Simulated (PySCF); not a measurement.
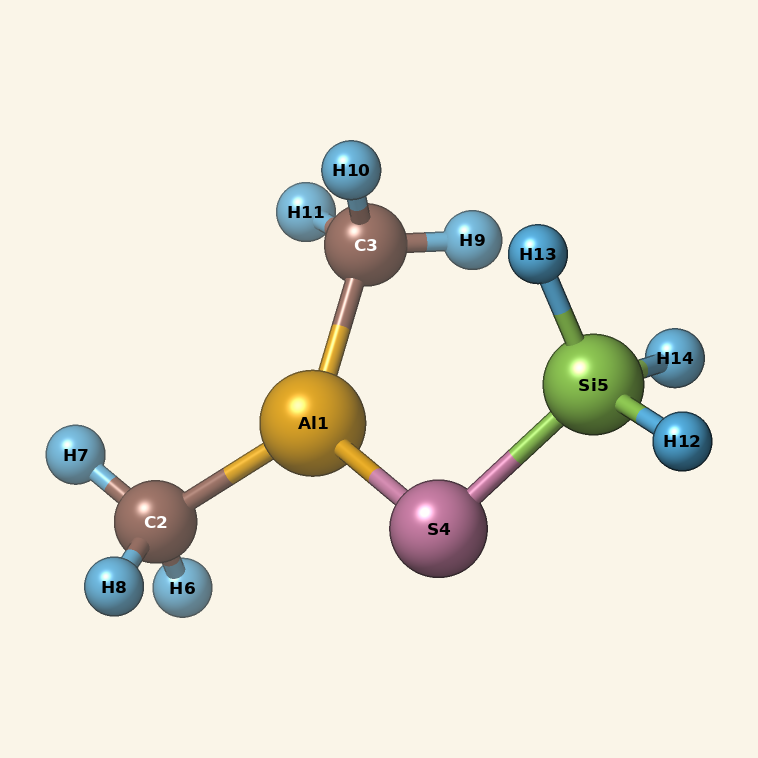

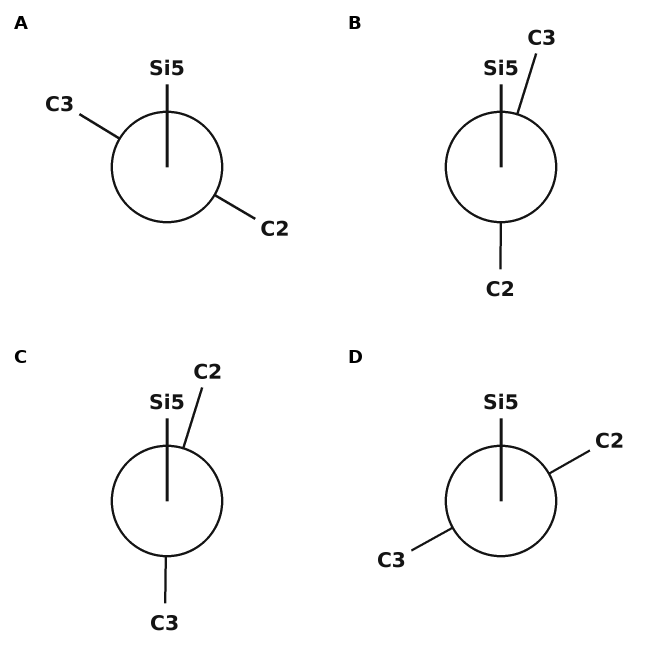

Atoms fade into the background with distance from the viewer. Bonds that would overlap in a projection are set slightly apart. Computed geometry: PBE0-D3(BJ)/def2-SVP optimisation. No frequency run is at hand to confirm it as a minimum.

Question: Which Newman projection shows the view along S4–Al1, with S4 in front?

Answer: B. The torsion angle Si5–S4–Al1–C2 is 180°, antiperiplanar (anti).

Time and hardware: the PBE0-D3(BJ)/def2-SVP geometry optimisation behind this (14 atoms in its input) took 2.6 min (wall time) on one thread of Intel Xeon at 2.5 GHz, with a peak memory of 0.48 GiB. The host was shared with other jobs.
